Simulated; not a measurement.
# Bands of Cl-CC-Cl chair monolayer along high-symmetry lines in an electric field

Cl-CC-Cl chair monolayer, with a = 2.895 Å in the plane. Computed with PBE (a plane-wave cutoff of 420 eV and 24 × 24 × 1 k-points). The field stands at right angles to the layer. Each panel has its zero at its own valence-band top.

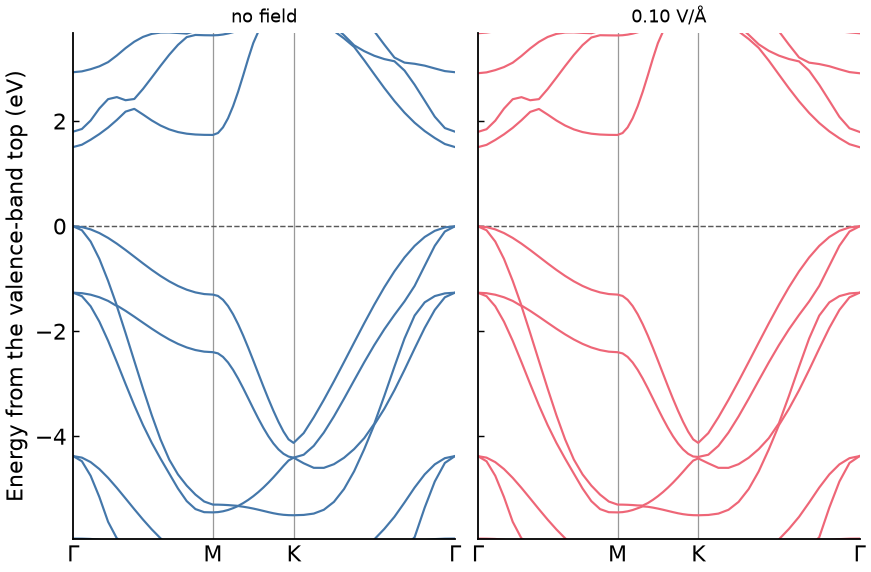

```
   field  gap on the path (eV)  smallest vertical gap (eV)  valence top  conduction bottom
no field                  1.51                        1.51            Γ                  Γ
0.10 V/Å                  1.51                        1.51            Γ                  Γ
```

The gap on this path changes by less than 0.01 eV. PBE as a rule gives too small a gap, so the measured one is probably larger.

What the underlying runs cost (PBE-D3(BJ), CCl, 4 atoms, k-mesh 24×24×1, cutoff 420 eV), all on 2 threads of Intel Xeon Platinum 8488C (Sapphire Rapids), shared host:

| run | wall time |
| --- | --- |
| SCF, bands and DOS | 9.2 s |
| SCF and bands | 9.9 s |
